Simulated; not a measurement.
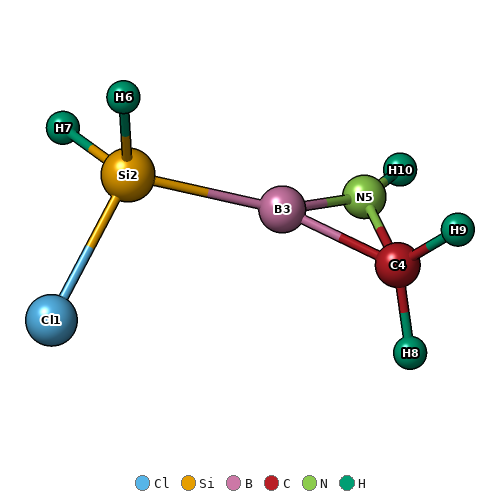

The system is CH5BClNSi, SMILES Cl[SiH2]B1CN1; the picture shows the reference structure. First axis: bond length Cl1–Si2. Second axis: bond length Si2–H6. Nothing is relaxed (all other coordinates rigid). Grid: 9 × 9 points. All energies are given in kJ/mol relative to the relaxed molecule at the same level. The reference is spin-restricted, which grows unreliable where a bond is stretched far. Method: RKS r2SCAN-D4/def2-SVP.

Its coordinates:

```tsv
atom	x (Å)	y (Å)	z (Å)
Cl	-2.3961	1.6062	-1.0842
Si	-0.5384	1.7156	-0.1382
B	0.1838	-0.1291	0.0244
C	0.0842	-1.6686	0.3748
N	1.2472	-0.9479	-0.1417
H	-0.7419	2.3308	1.2071
H	0.3209	2.6293	-0.9470
H	-0.4105	-2.3731	-0.3109
H	0.1377	-2.0225	1.4156
H	2.1961	-1.1919	-0.3971
```

Range: bond length Cl1–Si2 from 1.712 to 3.131 Å; bond length Si2–H6 from 1.224 to 2.240 Å.

**What will the energy surface look like?**

The lowest grid point is at bond length Cl1–Si2 = 2.067 Å, bond length Si2–H6 = 1.478 Å, 0.6 kJ/mol from the relaxed molecule at the same level. No other kind of well shows on this grid. The highest grid point, bond length Cl1–Si2 = 3.131 Å, bond length Si2–H6 = 2.240 Å, lies 448 kJ/mol above the lowest. Round the minimum the contours are nearly round: the two directions are equally stiff and uncoupled.

| bond length Si2–H6 ↓, bond length Cl1–Si2 → | 1.712 | 1.889 | 2.067 | 2.244 | 2.422 | 2.599 | 2.776 | 2.954 | 3.131 |
| --- | --- | --- | --- | --- | --- | --- | --- | --- | --- |
| 2.240 | 390 | 224 | 184 | 203 | 248 | 301 | 354 | 404 | 449 |
| 2.113 | 354 | 186 | 146 | 165 | 209 | 262 | 315 | 364 | 409 |
| 1.986 | 317 | 148 | 107 | 125 | 169 | 222 | 274 | 324 | 369 |
| 1.859 | 281 | 111 | 69 | 86 | 130 | 182 | 235 | 284 | 329 |
| 1.732 | 250 | 78 | 35 | 52 | 95 | 147 | 199 | 249 | 293 |
| 1.605 | 227 | 54 | 9 | 26 | 69 | 120 | 173 | 222 | 267 |
| 1.478 | 220 | 46 | 1 | 17 | 59 | 111 | 163 | 212 | 257 |
| 1.351 | 244 | 68 | 22 | 37 | 80 | 131 | 183 | 232 | 277 |
| 1.224 | 318 | 141 | 95 | 110 | 152 | 203 | 255 | 305 | 349 |

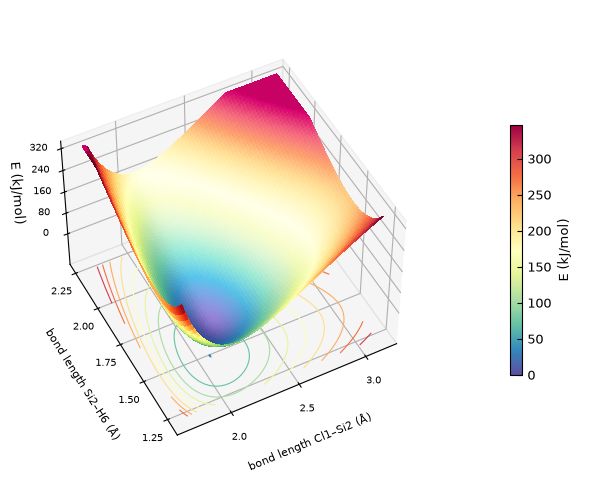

The picture shows a relief with its contours projected below, any walls above the top of the colour scale cut off. Between grid points the surface is interpolated.

Time for the 81 points that were run: 12 min on 1 thread of Arm Neoverse V1, on a shared host.
